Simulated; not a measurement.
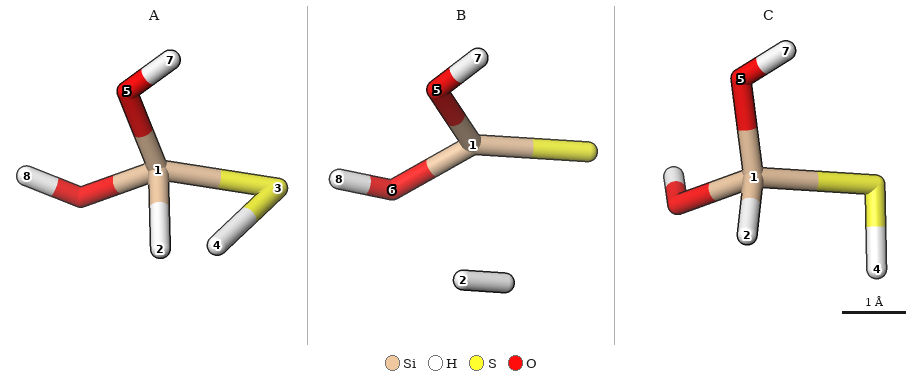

Three geometries of SiH4SO2: a saddle point and the two minima that it joins, in shuffled order. Style: stick. Shown at a tilt. Sticks join atoms that are closer than about 1.2 times the sum of their covalent radii (a little more with hydrogen).

Stationary points at PBE0-D4/def2-TZVP, single-point energies with CCSD(T)/CBS, r2SCAN-D4, B2PLYP (def2-TZVPP where no basis is named). The energies are electronic, without zero-point or thermal terms, and both ends are the minima reached downhill from the saddle, with any fragments still in contact. CCSD(T)/CBS stands for a frozen-core estimate: MP2 correlation extrapolated from def2-TZVPP and def2-QZVPP, CCSD(T) minus MP2 from the smaller set.

**Identify the saddle point and describe the reaction.**

Frame A is the saddle point. Counted by bonded pieces, C holds SiH₄SO₂ and B holds H₂ + SiH₂SO₂. From C over the saddle to B, a bond forms: H2–H4 (2.93 → 1.00 → 0.75 Å). Bonds break: Si1–H2 (1.48 → 1.69 → 2.98 Å), S3–H4 (1.34 → 1.81 → 3.38 Å). The saddle has one imaginary mode, 1131i cm⁻¹. With CCSD(T)/CBS the barrier is 2.03 eV from C and 0.95 eV from B, and B lies 1.07 eV above C.

| level | barrier from C (eV) | barrier from B (eV) | B less C (eV) |
| --- | --- | --- | --- |
| CCSD(T)/CBS | 2.03 | 0.95 | 1.07 |
| r2SCAN-D4 | 1.78 | 0.76 | 1.03 |
| B2PLYP | 2.02 | 0.99 | 1.03 |

Against CCSD(T)/CBS, B2PLYP comes closest on the barrier from C (−0.01 eV) and r2SCAN-D4 misses most (−0.24 eV).

Cost: 9 of the runs behind this (inputs of 8 atoms) took 3.2 to 75 s of wall time each (median 4.8 s), on 4 threads of Arm Neoverse V1. For example: r2SCAN-D4/def2-TZVPP (3 runs), 3.2 to 4.3 s each; PBE0-D4/def2-TZVP vibrational analysis (3 runs), 69 to 75 s each. Launch command: `dft run in.yaml --threads 4 --pin off --events-out ev --progress --plain --max-ram 9574MiB`. The times give a sense of scale, and aren't a controlled comparison. The hosts were shared, and the program was a development build.
